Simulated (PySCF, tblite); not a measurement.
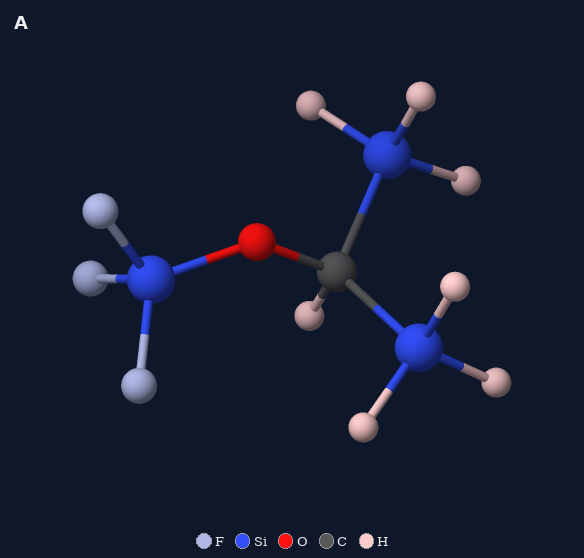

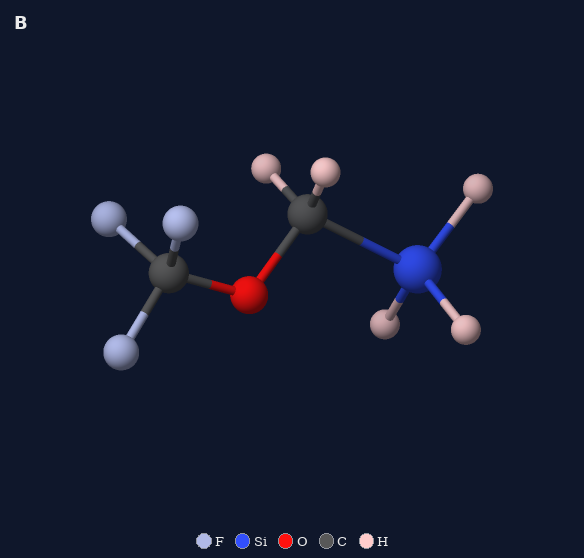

Two related species, optimised with GFN2-xTB; properties computed with PySCF 2.14.0. Both: charge 0, singlet.

### What are A and B?

A is CH7F3OSi3 (F[Si](F)(F)OC([SiH3])[SiH3]), B is C2H5F3OSi (FC(F)(F)OC[SiH3]).

Compare them. With PBE0/pcSseg-1: dipole moment (D), HOMO–LUMO gap (eV), HOMO energy (Kohn–Sham orbital) (eV), shielding of O (ppm), Hirshfeld charge of O (e), IAO charge of O (e). With PBE0/def2-SVPD: lowest vertical singlet excitation (eV), mean static polarisability (bohr³). With GFN2-xTB: mean O–C length (Å).

```
                               quantity      A      B
                      dipole moment (D)   2.98   2.82
                     HOMO–LUMO gap (eV)   8.27  10.04
   HOMO energy (Kohn–Sham orbital) (eV)  −8.43  −9.66
                   shielding of O (ppm)  318.2  245.3
              Hirshfeld charge of O (e)  −0.22  −0.13
                    IAO charge of O (e)  −0.65  −0.36
lowest vertical singlet excitation (eV)   6.76   8.57
     mean static polarisability (bohr³)   90.4   59.5
                    mean O–C length (Å)  1.449  1.379
```

Each is one conformer, and GFN2-xTB frequency runs at these geometries show minima.

The geometry is semi-empirical. Around Si such bond lengths and angles can be off by a tenth of an ångström or more and by several degrees, and values that hang on the shape move with them.

Wall time of the runs with 12 to 15 atoms in the input: PBE0/pcSseg-1 NMR shielding in PySCF (2 runs), 30 to 57 s each; TDDFT PBE0/def2-SVPD in PySCF (2 runs), 57 s to 1.7 min each. They ran on one thread of Arm Neoverse N1. The hosts were shared with other jobs, which can slow a run.
